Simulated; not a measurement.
**C₃H₄O₂ (SMILES C=C(O)C=O): density, localisation and related maps**

Input file:

```
crystal:
  periodic: [false, false, false]
  atoms:
    - { symbol: C, position_ang: [-0.8668, -0.6303, 0.5132] }
    - { symbol: C, position_ang: [-0.0475, 0.2472, -0.0785] }
    - { symbol: O, position_ang: [-0.4495, 1.5172, -0.4313] }
    - { symbol: C, position_ang: [1.3632, -0.1429, -0.3782] }
    - { symbol: O, position_ang: [1.8398, -1.2406, -0.1141] }
    - { symbol: H, position_ang: [-0.5183, -1.6258, 0.7792] }
    - { symbol: H, position_ang: [-1.8969, -0.3942, 0.7505] }
    - { symbol: H, position_ang: [-1.3821, 1.6221, -0.1753] }
    - { symbol: H, position_ang: [1.9581, 0.6473, -0.8657] }
basis:
  gaussian:
    orbitals: def2-SVP
hamiltonian:
  xc: b3lyp
output:
  orbitals: {}
  forces: true
```

Command:

```sh
python methods_c3h4o2.py
```

Not at a stationary point (largest force 1.5 eV/Å).

Level of theory: SCF B3LYP, Gaussian basis.

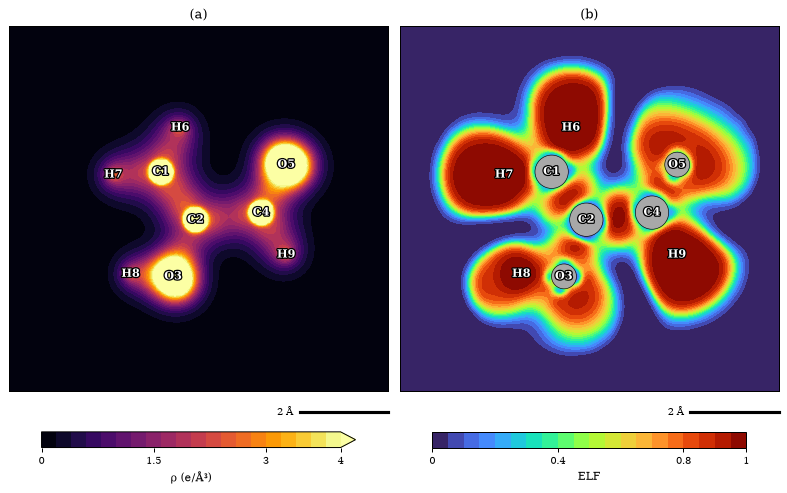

Figure 1. (a) total electron density; (b) electron localisation function on the molecular plane. Grey discs cover the atomic cores in the ELF map.

Q: What do the fields say about this system?

A: The section cuts through C, O and H sites. C–O (1.23 Å): ρ at the midpoint is about 3.2 e/Å³; the ELF peaks at about 0.85 between the atoms (a short, multiple covalent bond). C–C (1.34 Å): ρ is about 2.3 e/Å³ halfway; the ELF peaks at about 0.95 between the atoms; a short, multiple covalent bond. O–H (0.97 Å): the density is about 3.7 e/Å³ at the midpoint; the ELF climbs to about 1 towards the hydrogen, as it does in any bond to H (an ordinary covalent bond to hydrogen). C–O (1.38 Å): ρ at the midpoint is about 2.2 e/Å³, with its minimum of 1.9 e/Å³ about 0.5 Å from C; the ELF peaks at about 0.90 between the atoms (a polar covalent bond). C–C (1.49 Å): ρ is about 1.8 e/Å³ halfway; the ELF peaks at about 1 between the atoms: a covalent bond. The ELF also peaks beside O3 and O5, away from the bonds: lone-pair regions.

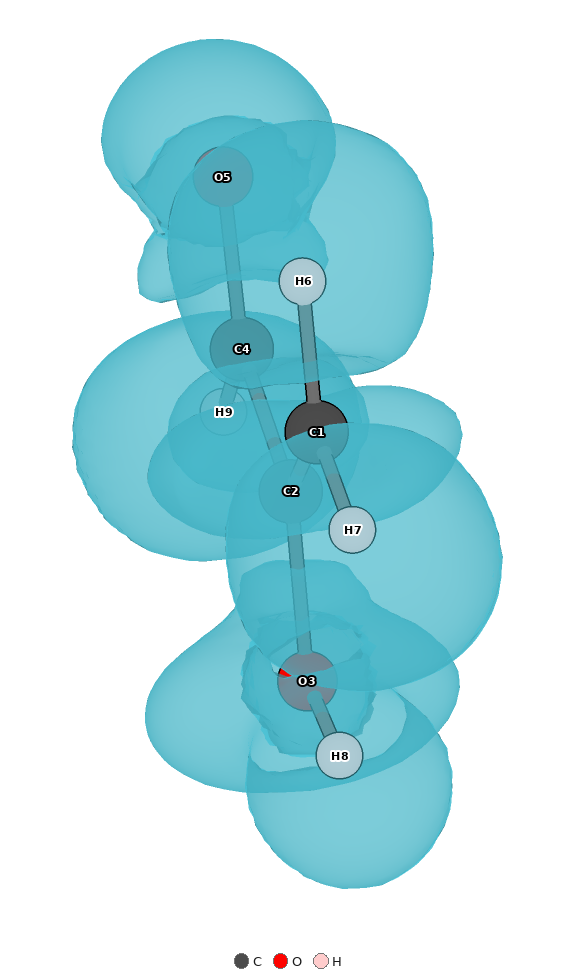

Figure 2. Isosurface of the electron localisation function at 0.75 (cyan), seen at an oblique angle. Core shells and regions of very low density are left out.

Q: Where are the electrons localised?

A: The surface consists of two regions between bonded C–C atoms (shared pairs), three regions around hydrogen nuclei, one region on O in which the atom's valence shell and bonds are merged and one joined region spread over several atoms (H, O), in which their bonds and any lone pairs are merged.

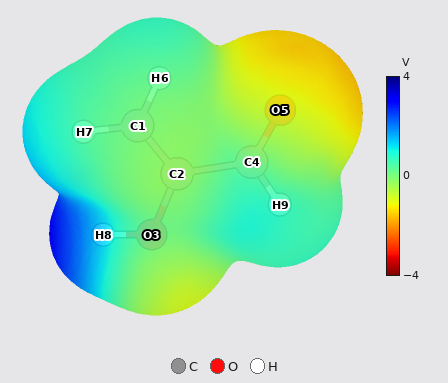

Figure 3. The electrostatic potential painted on the density surface at 0.002 e/bohr³, seen at a tilt; the colour scale runs from red (negative) to blue (positive).

Q: Which sites attract a positive test charge, and which a negative one?

A: A positive charge is drawn to the negative regions and a negative charge to the positive ones. The most negative region (about −1.6 V) lies over O5, the most positive (about +2.9 V) over H8. O5 is a likely acceptor of a hydrogen bond.

Run time: the run behind this (9 atoms in its input) took 3.8 s of wall time on one thread of Intel Xeon Platinum 8375C (Ice Lake). The host was shared with other jobs. The program was a development build.
